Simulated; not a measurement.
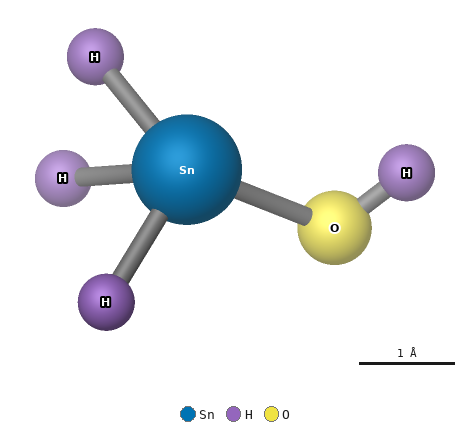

Fig. 1: The starting structure (ball-and-stick view, seen at a tilt). Sticks mark near contacts.

## Run report: SnH$_{4}$O, molecular dynamics (part 1 of 5)

The run: molecular dynamics of SnH$_{4}$O. Method and program: RKS PBE0/def2-mTZVP.

It belongs to a series of runs on one base structure; here: dynamics from the highest image of the converged band.

## Input
```yaml
crystal:
  periodic: [false, false, false]
  atoms:
    - { symbol: Sn, position_ang: [-0.353772, 0.085574, 0.506101] }
    - { symbol: H, position_ang: [1.034055, -0.049985, 1.529398] }
    - { symbol: H, position_ang: [1.556661, 0.108402, 0.167316] }
    - { symbol: H, position_ang: [-0.295487, 1.369109, -0.616099] }
    - { symbol: O, position_ang: [-0.728428, -1.577179, -0.525479] }
    - { symbol: H, position_ang: [-1.275027, -2.180522, -0.010338] }
basis:
  gaussian: { orbitals: def2-mTZVP }
hamiltonian:
  xc: pbe0
md:
  timestep: 0.5
  n_steps: 200
  ensemble: nve
  temperature: 100.0
  initial_velocities: maxwell_boltzmann
  seed: 5504
```

Launched with:
```bash
dft run input.yaml --threads 1 --pin off --max-ram 2048MiB --backend cpu --events-out ev --progress --plain --runs-dir out
```

## Log
```
Engine: dft, x86_64-unknown-linux-gnu
Functional definition: PBE0
  parameter a = 0.25
  parameter kappa = 0.804
  parameter beta = 0.06672455060314922
  exchange = (1 - a)*pbe_x(kappa = kappa, mu = beta*pi^2/3) + a*exact_x
  correlation = pbe_c(beta = beta)
863 factors; integrals over basis functions are off by at most 3.9e-4 eV
mean field evaluation 1: about -7933.6930 eV, gradient 5.7e1 eV
mean field evaluation 2: about -7882.2939 eV, gradient 1.5e2 eV
mean field evaluation 4: about -7938.5564 eV, gradient 1.3e1 eV
mean field evaluation 8: about -7939.3661 eV, gradient 3.0e-1 eV
mean field evaluation 16: about -7939.3663 eV, gradient 3.2e-5 eV
mean field -7939.36628453 eV, -291.7663294607 hartree, gradient 3.2e-5 eV, S^2 0.000000; 0 other end points of the search recorded, 0 dependent functions left out
the calculation of the forces begins
reference -7939.36631913 eV, -291.7663307323 hartree; 17, 17 occupied and 55, 55 virtual orbitals, 863 factors
md step     0: t =     0.00 fs  T =   100.0 K  F+E_penalty+E_count = -7939.36628453 eV  E_kin = 0.051704 eV  conserved = -7939.31458053 eV  (26 SCF iters)
these checks for a lower state are left out or cut short: starts, cluster_reference, orbital_swaps, neighbouring_geometries, increment
863 factors; integrals over basis functions are off by at most 3.9e-4 eV
mean field -7939.36556524 eV, -291.7663030273 hartree, gradient 1.4e-5 eV, S^2 0.000000; 0 other end points of the search recorded, 0 dependent functions left out
the calculation of the forces begins
reference -7939.36559983 eV, -291.7663042983 hartree; 17, 17 occupied and 55, 55 virtual orbitals, 863 factors
md step     1: t =     0.50 fs  T =    98.7 K  F+E_penalty+E_count = -7939.36556524 eV  E_kin = 0.051011 eV  conserved = -7939.31455426 eV  (31 SCF iters)
[... from here on the SCF iterations and repeated set-up lines of each step are left out, up to the last step ...]
md step     2: t =     1.00 fs  T =    95.4 K  F+E_penalty+E_count = -7939.36381398 eV  E_kin = 0.049328 eV  conserved = -7939.31448636 eV  (31 SCF iters)
md step     3: t =     1.50 fs  T =    92.2 K  F+E_penalty+E_count = -7939.36207658 eV  E_kin = 0.047666 eV  conserved = -7939.31441025 eV  (24 SCF iters)
md step     4: t =     2.00 fs  T =    91.2 K  F+E_penalty+E_count = -7939.36151981 eV  E_kin = 0.047154 eV  conserved = -7939.31436593 eV  (25 SCF iters)
md step     5: t =     2.50 fs  T =    93.7 K  F+E_penalty+E_count = -7939.36282541 eV  E_kin = 0.048451 eV  conserved = -7939.31437404 eV  (25 SCF iters)
md step     6: t =     3.00 fs  T =    99.5 K  F+E_penalty+E_count = -7939.36587897 eV  E_kin = 0.051457 eV  conserved = -7939.31442175 eV  (26 SCF iters)
md step     7: t =     3.50 fs  T =   107.3 K  F+E_penalty+E_count = -7939.36996258 eV  E_kin = 0.055490 eV  conserved = -7939.31447231 eV  (25 SCF iters)
md step     8: t =     4.00 fs  T =   115.7 K  F+E_penalty+E_count = -7939.37431024 eV  E_kin = 0.059820 eV  conserved = -7939.31448995 eV  (25 SCF iters)
md step     9: t =     4.50 fs  T =   124.2 K  F+E_penalty+E_count = -7939.37865626 eV  E_kin = 0.064196 eV  conserved = -7939.31446039 eV  (26 SCF iters)
md step    10: t =     5.00 fs  T =   133.6 K  F+E_penalty+E_count = -7939.38346514 eV  E_kin = 0.069071 eV  conserved = -7939.31439447 eV  (25 SCF iters)
md step    11: t =     5.50 fs  T =   145.9 K  F+E_penalty+E_count = -7939.38977446 eV  E_kin = 0.075456 eV  conserved = -7939.31431827 eV  (25 SCF iters)
md step    12: t =     6.00 fs  T =   163.5 K  F+E_penalty+E_count = -7939.39879441 eV  E_kin = 0.084535 eV  conserved = -7939.31425909 eV  (25 SCF iters)
md step    13: t =     6.50 fs  T =   188.1 K  F+E_penalty+E_count = -7939.41148044 eV  E_kin = 0.097246 eV  conserved = -7939.31423447 eV  (25 SCF iters)
md step    14: t =     7.00 fs  T =   220.5 K  F+E_penalty+E_count = -7939.42825577 eV  E_kin = 0.114009 eV  conserved = -7939.31424669 eV  (24 SCF iters)
md step    15: t =     7.50 fs  T =   260.5 K  F+E_penalty+E_count = -7939.44897722 eV  E_kin = 0.134695 eV  conserved = -7939.31428219 eV  (31 SCF iters)
md step    16: t =     8.00 fs  T =   307.2 K  F+E_penalty+E_count = -7939.47315456 eV  E_kin = 0.158839 eV  conserved = -7939.31431560 eV  (31 SCF iters)
md step    17: t =     8.50 fs  T =   359.8 K  F+E_penalty+E_count = -7939.50035338 eV  E_kin = 0.186034 eV  conserved = -7939.31431923 eV  (31 SCF iters)
md step    18: t =     9.00 fs  T =   418.4 K  F+E_penalty+E_count = -7939.53062776 eV  E_kin = 0.216351 eV  conserved = -7939.31427650 eV  (32 SCF iters)
md step    19: t =     9.50 fs  T =   484.6 K  F+E_penalty+E_count = -7939.56477097 eV  E_kin = 0.250577 eV  conserved = -7939.31419424 eV  (27 SCF iters)
md step    20: t =    10.00 fs  T =   561.1 K  F+E_penalty+E_count = -7939.60420156 eV  E_kin = 0.290097 eV  conserved = -7939.31410425 eV  (32 SCF iters)
md step    21: t =    10.50 fs  T =   650.7 K  F+E_penalty+E_count = -7939.65047146 eV  E_kin = 0.336423 eV  conserved = -7939.31404823 eV  (31 SCF iters)
md step    22: t =    11.00 fs  T =   755.4 K  F+E_penalty+E_count = -7939.70463293 eV  E_kin = 0.390581 eV  conserved = -7939.31405214 eV  (32 SCF iters)
md step    23: t =    11.50 fs  T =   875.6 K  F+E_penalty+E_count = -7939.76684486 eV  E_kin = 0.452735 eV  conserved = -7939.31410993 eV  (31 SCF iters)
md step    24: t =    12.00 fs  T =  1010.1 K  F+E_penalty+E_count = -7939.83646363 eV  E_kin = 0.522274 eV  conserved = -7939.31418924 eV  (30 SCF iters)
md step    25: t =    12.50 fs  T =  1157.1 K  F+E_penalty+E_count = -7939.91253163 eV  E_kin = 0.598276 eV  conserved = -7939.31425514 eV  (30 SCF iters)
md step    26: t =    13.00 fs  T =  1315.2 K  F+E_penalty+E_count = -7939.99431396 eV  E_kin = 0.680022 eV  conserved = -7939.31429159 eV  (31 SCF iters)
md step    27: t =    13.50 fs  T =  1483.9 K  F+E_penalty+E_count = -7940.08155290 eV  E_kin = 0.767245 eV  conserved = -7939.31430814 eV  (30 SCF iters)
md step    28: t =    14.00 fs  T =  1663.3 K  F+E_penalty+E_count = -7940.17433184 eV  E_kin = 0.860001 eV  conserved = -7939.31433122 eV  (30 SCF iters)
md step    29: t =    14.50 fs  T =  1853.4 K  F+E_penalty+E_count = -7940.27267074 eV  E_kin = 0.958281 eV  conserved = -7939.31438958 eV  (30 SCF iters)
md step    30: t =    15.00 fs  T =  2053.2 K  F+E_penalty+E_count = -7940.37607413 eV  E_kin = 1.061572 eV  conserved = -7939.31450217 eV  (30 SCF iters)
md step    31: t =    15.50 fs  T =  2260.1 K  F+E_penalty+E_count = -7940.48322639 eV  E_kin = 1.168555 eV  conserved = -7939.31467138 eV  (30 SCF iters)
md step    32: t =    16.00 fs  T =  2470.0 K  F+E_penalty+E_count = -7940.59194637 eV  E_kin = 1.277065 eV  conserved = -7939.31488163 eV  (30 SCF iters)
md step    33: t =    16.50 fs  T =  2677.4 K  F+E_penalty+E_count = -7940.69942723 eV  E_kin = 1.384325 eV  conserved = -7939.31510259 eV  (30 SCF iters)
md step    34: t =    17.00 fs  T =  2876.8 K  F+E_penalty+E_count = -7940.80270727 eV  E_kin = 1.487409 eV  conserved = -7939.31529843 eV  (30 SCF iters)
md step    35: t =    17.50 fs  T =  3063.2 K  F+E_penalty+E_count = -7940.89922733 eV  E_kin = 1.583787 eV  conserved = -7939.31543988 eV  (30 SCF iters)
md step    36: t =    18.00 fs  T =  3233.3 K  F+E_penalty+E_count = -7940.98726640 eV  E_kin = 1.671746 eV  conserved = -7939.31551993 eV  (29 SCF iters)
md step    37: t =    18.50 fs  T =  3385.6 K  F+E_penalty+E_count = -7941.06603601 eV  E_kin = 1.750477 eV  conserved = -7939.31555894 eV  (25 SCF iters)
md step    38: t =    19.00 fs  T =  3519.6 K  F+E_penalty+E_count = -7941.13536070 eV  E_kin = 1.819768 eV  conserved = -7939.31559310 eV  (28 SCF iters)
md step    39: t =    19.50 fs  T =  3635.1 K  F+E_penalty+E_count = -7941.19512509 eV  E_kin = 1.879475 eV  conserved = -7939.31564996 eV  (29 SCF iters)
md step    40: t =    20.00 fs  T =  3731.1 K  F+E_penalty+E_count = -7941.24485297 eV  E_kin = 1.929124 eV  conserved = -7939.31572944 eV  (29 SCF iters)
md step    41: t =    20.50 fs  T =  3806.1 K  F+E_penalty+E_count = -7941.28370504 eV  E_kin = 1.967900 eV  conserved = -7939.31580462 eV  (29 SCF iters)
md step    42: t =    21.00 fs  T =  3858.6 K  F+E_penalty+E_count = -7941.31088063 eV  E_kin = 1.995038 eV  conserved = -7939.31584252 eV  (29 SCF iters)
md step    43: t =    21.50 fs  T =  3888.1 K  F+E_penalty+E_count = -7941.32611333 eV  E_kin = 2.010285 eV  conserved = -7939.31582811 eV  (28 SCF iters)
md step    44: t =    22.00 fs  T =  3895.5 K  F+E_penalty+E_count = -7941.32991261 eV  E_kin = 2.014143 eV  conserved = -7939.31577009 eV  (28 SCF iters)
md step    45: t =    22.50 fs  T =  3883.1 K  F+E_penalty+E_count = -7941.32342917 eV  E_kin = 2.007732 eV  conserved = -7939.31569694 eV  (29 SCF iters)
md step    46: t =    23.00 fs  T =  3853.5 K  F+E_penalty+E_count = -7941.30802713 eV  E_kin = 1.992388 eV  conserved = -7939.31563881 eV  (29 SCF iters)
md step    47: t =    23.50 fs  T =  3808.6 K  F+E_penalty+E_count = -7941.28480838 eV  E_kin = 1.969192 eV  conserved = -7939.31561641 eV  (29 SCF iters)
md step    48: t =    24.00 fs  T =  3749.5 K  F+E_penalty+E_count = -7941.25427803 eV  E_kin = 1.938641 eV  conserved = -7939.31563665 eV  (28 SCF iters)
md step    49: t =    24.50 fs  T =  3675.9 K  F+E_penalty+E_count = -7941.21625239 eV  E_kin = 1.900567 eV  conserved = -7939.31568537 eV  (29 SCF iters)
md step    50: t =    25.00 fs  T =  3586.4 K  F+E_penalty+E_count = -7941.17007343 eV  E_kin = 1.854337 eV  conserved = -7939.31573671 eV  (29 SCF iters)
md step    51: t =    25.50 fs  T =  3480.0 K  F+E_penalty+E_count = -7941.11503231 eV  E_kin = 1.799274 eV  conserved = -7939.31575854 eV  (29 SCF iters)
md step    52: t =    26.00 fs  T =  3355.9 K  F+E_penalty+E_count = -7941.05087604 eV  E_kin = 1.735150 eV  conserved = -7939.31572605 eV  (28 SCF iters)
md step    53: t =    26.50 fs  T =  3215.5 K  F+E_penalty+E_count = -7940.97818142 eV  E_kin = 1.662542 eV  conserved = -7939.31563939 eV  (29 SCF iters)
md step    54: t =    27.00 fs  T =  3061.3 K  F+E_penalty+E_count = -7940.89835301 eV  E_kin = 1.582828 eV  conserved = -7939.31552543 eV  (29 SCF iters)
md step    55: t =    27.50 fs  T =  2896.8 K  F+E_penalty+E_count = -7940.81320550 eV  E_kin = 1.497781 eV  conserved = -7939.31542500 eV  (27 SCF iters)
md step    56: t =    28.00 fs  T =  2725.1 K  F+E_penalty+E_count = -7940.72433630 eV  E_kin = 1.408968 eV  conserved = -7939.31536826 eV  (28 SCF iters)
md step    57: t =    28.50 fs  T =  2547.8 K  F+E_penalty+E_count = -7940.63267624 eV  E_kin = 1.317326 eV  conserved = -7939.31535057 eV  (29 SCF iters)
md step    58: t =    29.00 fs  T =  2365.8 K  F+E_penalty+E_count = -7940.53855993 eV  E_kin = 1.223226 eV  conserved = -7939.31533435 eV  (29 SCF iters)
md step    59: t =    29.50 fs  T =  2179.7 K  F+E_penalty+E_count = -7940.44228399 eV  E_kin = 1.127007 eV  conserved = -7939.31527688 eV  (29 SCF iters)
md step    60: t =    30.00 fs  T =  1991.4 K  F+E_penalty+E_count = -7940.34476843 eV  E_kin = 1.029615 eV  conserved = -7939.31515322 eV  (29 SCF iters)
md step    61: t =    30.50 fs  T =  1804.5 K  F+E_penalty+E_count = -7940.24794371 eV  E_kin = 0.932976 eV  conserved = -7939.31496800 eV  (29 SCF iters)
md step    62: t =    31.00 fs  T =  1624.5 K  F+E_penalty+E_count = -7940.15468432 eV  E_kin = 0.839933 eV  conserved = -7939.31475089 eV  (29 SCF iters)
md step    63: t =    31.50 fs  T =  1458.0 K  F+E_penalty+E_count = -7940.06836504 eV  E_kin = 0.753826 eV  conserved = -7939.31453866 eV  (29 SCF iters)
md step    64: t =    32.00 fs  T =  1311.2 K  F+E_penalty+E_count = -7939.99229027 eV  E_kin = 0.677929 eV  conserved = -7939.31436088 eV  (28 SCF iters)
md step    65: t =    32.50 fs  T =  1189.5 K  F+E_penalty+E_count = -7939.92922684 eV  E_kin = 0.614994 eV  conserved = -7939.31423237 eV  (29 SCF iters)
md step    66: t =    33.00 fs  T =  1096.7 K  F+E_penalty+E_count = -7939.88117428 eV  E_kin = 0.567025 eV  conserved = -7939.31414949 eV  (29 SCF iters)
md step    67: t =    33.50 fs  T =  1035.4 K  F+E_penalty+E_count = -7939.84942262 eV  E_kin = 0.535330 eV  conserved = -7939.31409287 eV  (29 SCF iters)
md step    68: t =    34.00 fs  T =  1007.3 K  F+E_penalty+E_count = -7939.83485071 eV  E_kin = 0.520813 eV  conserved = -7939.31403749 eV  (28 SCF iters)
md step    69: t =    34.50 fs  T =  1014.1 K  F+E_penalty+E_count = -7939.83830506 eV  E_kin = 0.524337 eV  conserved = -7939.31396804 eV  (30 SCF iters)
md step    70: t =    35.00 fs  T =  1057.8 K  F+E_penalty+E_count = -7939.86081807 eV  E_kin = 0.546924 eV  conserved = -7939.31389417 eV  (30 SCF iters)
md step    71: t =    35.50 fs  T =  1140.3 K  F+E_penalty+E_count = -7939.90344289 eV  E_kin = 0.589589 eV  conserved = -7939.31385387 eV  (30 SCF iters)
md step    72: t =    36.00 fs  T =  1262.5 K  F+E_penalty+E_count = -7939.96666674 eV  E_kin = 0.652770 eV  conserved = -7939.31389722 eV  (30 SCF iters)
md step    73: t =    36.50 fs  T =  1422.7 K  F+E_penalty+E_count = -7940.04965752 eV  E_kin = 0.735601 eV  conserved = -7939.31405638 eV  (30 SCF iters)
md step    74: t =    37.00 fs  T =  1615.9 K  F+E_penalty+E_count = -7940.14978899 eV  E_kin = 0.835466 eV  conserved = -7939.31432333 eV  (27 SCF iters)
md step    75: t =    37.50 fs  T =  1833.7 K  F+E_penalty+E_count = -7940.26277006 eV  E_kin = 0.948116 eV  conserved = -7939.31465394 eV  (30 SCF iters)
md step    76: t =    38.00 fs  T =  2066.2 K  F+E_penalty+E_count = -7940.38332051 eV  E_kin = 1.068326 eV  conserved = -7939.31499413 eV  (30 SCF iters)
md step    77: t =    38.50 fs  T =  2302.9 K  F+E_penalty+E_count = -7940.50600976 eV  E_kin = 1.190704 eV  conserved = -7939.31530576 eV  (30 SCF iters)
md step    78: t =    39.00 fs  T =  2534.2 K  F+E_penalty+E_count = -7940.62587471 eV  E_kin = 1.310304 eV  conserved = -7939.31557097 eV  (30 SCF iters)
md step    79: t =    39.50 fs  T =  2752.0 K  F+E_penalty+E_count = -7940.73870246 eV  E_kin = 1.422913 eV  conserved = -7939.31578978 eV  (30 SCF iters)
md step    80: t =    40.00 fs  T =  2949.6 K  F+E_penalty+E_count = -7940.84102485 eV  E_kin = 1.525053 eV  conserved = -7939.31597215 eV  (29 SCF iters)
md step    81: t =    40.50 fs  T =  3121.3 K  F+E_penalty+E_count = -7940.92997343 eV  E_kin = 1.613851 eV  conserved = -7939.31612214 eV  (30 SCF iters)
md step    82: t =    41.00 fs  T =  3262.7 K  F+E_penalty+E_count = -7941.00318426 eV  E_kin = 1.686944 eV  conserved = -7939.31624050 eV  (30 SCF iters)
md step    83: t =    41.50 fs  T =  3370.1 K  F+E_penalty+E_count = -7941.05880023 eV  E_kin = 1.742484 eV  conserved = -7939.31631632 eV  (30 SCF iters)
md step    84: t =    42.00 fs  T =  3441.3 K  F+E_penalty+E_count = -7941.09563059 eV  E_kin = 1.779296 eV  conserved = -7939.31633477 eV  (30 SCF iters)
md step    85: t =    42.50 fs  T =  3475.8 K  F+E_penalty+E_count = -7941.11340649 eV  E_kin = 1.797129 eV  conserved = -7939.31627744 eV  (30 SCF iters)
md step    86: t =    43.00 fs  T =  3475.4 K  F+E_penalty+E_count = -7941.11305786 eV  E_kin = 1.796920 eV  conserved = -7939.31613772 eV  (30 SCF iters)
md step    87: t =    43.50 fs  T =  3444.4 K  F+E_penalty+E_count = -7941.09682028 eV  E_kin = 1.780891 eV  conserved = -7939.31592929 eV  (30 SCF iters)
md step    88: t =    44.00 fs  T =  3389.1 K  F+E_penalty+E_count = -7941.06800369 eV  E_kin = 1.752312 eV  conserved = -7939.31569142 eV  (30 SCF iters)
md step    89: t =    44.50 fs  T =  3316.8 K  F+E_penalty+E_count = -7941.03037779 eV  E_kin = 1.714902 eV  conserved = -7939.31547567 eV  (30 SCF iters)
md step    90: t =    45.00 fs  T =  3233.9 K  F+E_penalty+E_count = -7940.98737452 eV  E_kin = 1.672053 eV  conserved = -7939.31532117 eV  (30 SCF iters)
md step    91: t =    45.50 fs  T =  3145.3 K  F+E_penalty+E_count = -7940.94148404 eV  E_kin = 1.626250 eV  conserved = -7939.31523433 eV  (30 SCF iters)
md step    92: t =    46.00 fs  T =  3053.8 K  F+E_penalty+E_count = -7940.89414282 eV  E_kin = 1.578953 eV  conserved = -7939.31519011 eV  (30 SCF iters)
md step    93: t =    46.50 fs  T =  2961.0 K  F+E_penalty+E_count = -7940.84609618 eV  E_kin = 1.530942 eV  conserved = -7939.31515423 eV  (25 SCF iters)
md step    94: t =    47.00 fs  T =  2867.9 K  F+E_penalty+E_count = -7940.79791783 eV  E_kin = 1.482812 eV  conserved = -7939.31510542 eV  (29 SCF iters)
md step    95: t =    47.50 fs  T =  2776.0 K  F+E_penalty+E_count = -7940.75034035 eV  E_kin = 1.435294 eV  conserved = -7939.31504623 eV  (30 SCF iters)
md step    96: t =    48.00 fs  T =  2686.9 K  F+E_penalty+E_count = -7940.70423306 eV  E_kin = 1.389237 eV  conserved = -7939.31499639 eV  (29 SCF iters)
md step    97: t =    48.50 fs  T =  2602.0 K  F+E_penalty+E_count = -7940.66030739 eV  E_kin = 1.345327 eV  conserved = -7939.31498045 eV  (30 SCF iters)
md step    98: t =    49.00 fs  T =  2521.5 K  F+E_penalty+E_count = -7940.61873901 eV  E_kin = 1.303722 eV  conserved = -7939.31501705 eV  (30 SCF iters)
md step    99: t =    49.50 fs  T =  2444.3 K  F+E_penalty+E_count = -7940.57888496 eV  E_kin = 1.263775 eV  conserved = -7939.31510989 eV  (28 SCF iters)
md step   100: t =    50.00 fs  T =  2367.3 K  F+E_penalty+E_count = -7940.53922962 eV  E_kin = 1.223985 eV  conserved = -7939.31524508 eV  (28 SCF iters)
md step   101: t =    50.50 fs  T =  2286.5 K  F+E_penalty+E_count = -7940.49760325 eV  E_kin = 1.182208 eV  conserved = -7939.31539495 eV  (28 SCF iters)
md step   102: t =    51.00 fs  T =  2197.3 K  F+E_penalty+E_count = -7940.45162391 eV  E_kin = 1.136100 eV  conserved = -7939.31552434 eV  (28 SCF iters)
md step   103: t =    51.50 fs  T =  2095.9 K  F+E_penalty+E_count = -7940.39925756 eV  E_kin = 1.083658 eV  conserved = -7939.31559915 eV  (28 SCF iters)
md step   104: t =    52.00 fs  T =  1980.0 K  F+E_penalty+E_count = -7940.33933972 eV  E_kin = 1.023739 eV  conserved = -7939.31560060 eV  (28 SCF iters)
md step   105: t =    52.50 fs  T =  1849.6 K  F+E_penalty+E_count = -7940.27185341 eV  E_kin = 0.956319 eV  conserved = -7939.31553412 eV  (27 SCF iters)
md step   106: t =    53.00 fs  T =  1706.7 K  F+E_penalty+E_count = -7940.19783928 eV  E_kin = 0.882415 eV  conserved = -7939.31542425 eV  (28 SCF iters)
md step   107: t =    53.50 fs  T =  1554.5 K  F+E_penalty+E_count = -7940.11902774 eV  E_kin = 0.803733 eV  conserved = -7939.31529501 eV  (28 SCF iters)
md step   108: t =    54.00 fs  T =  1397.0 K  F+E_penalty+E_count = -7940.03748130 eV  E_kin = 0.722330 eV  conserved = -7939.31515151 eV  (28 SCF iters)
md step   109: t =    54.50 fs  T =  1238.9 K  F+E_penalty+E_count = -7939.95551811 eV  E_kin = 0.640540 eV  conserved = -7939.31497792 eV  (30 SCF iters)
md step   110: t =    55.00 fs  T =  1085.4 K  F+E_penalty+E_count = -7939.87594519 eV  E_kin = 0.561191 eV  conserved = -7939.31475431 eV  (30 SCF iters)
md step   111: t =    55.50 fs  T =   943.6 K  F+E_penalty+E_count = -7939.80234879 eV  E_kin = 0.487869 eV  conserved = -7939.31447940 eV  (27 SCF iters)
md step   112: t =    56.00 fs  T =   821.9 K  F+E_penalty+E_count = -7939.73911042 eV  E_kin = 0.424931 eV  conserved = -7939.31417967 eV  (30 SCF iters)
md step   113: t =    56.50 fs  T =   729.3 K  F+E_penalty+E_count = -7939.69099933 eV  E_kin = 0.377097 eV  conserved = -7939.31390219 eV  (30 SCF iters)
md step   114: t =    57.00 fs  T =   674.5 K  F+E_penalty+E_count = -7939.66244055 eV  E_kin = 0.348742 eV  conserved = -7939.31369838 eV  (30 SCF iters)
md step   115: t =    57.50 fs  T =   663.6 K  F+E_penalty+E_count = -7939.65670367 eV  E_kin = 0.343095 eV  conserved = -7939.31360840 eV  (30 SCF iters)
md step   116: t =    58.00 fs  T =   699.4 K  F+E_penalty+E_count = -7939.67525804 eV  E_kin = 0.361607 eV  conserved = -7939.31365150 eV  (30 SCF iters)
```

The PBE0/def2-mTZVP dynamics run behind this (6 atoms in its input) took 6.1 min of wall time on one thread of Intel Xeon 6975P-C (Granite Rapids), with a peak memory of 0.14 GiB. The host was shared, so the time is rough. The program was a development build.
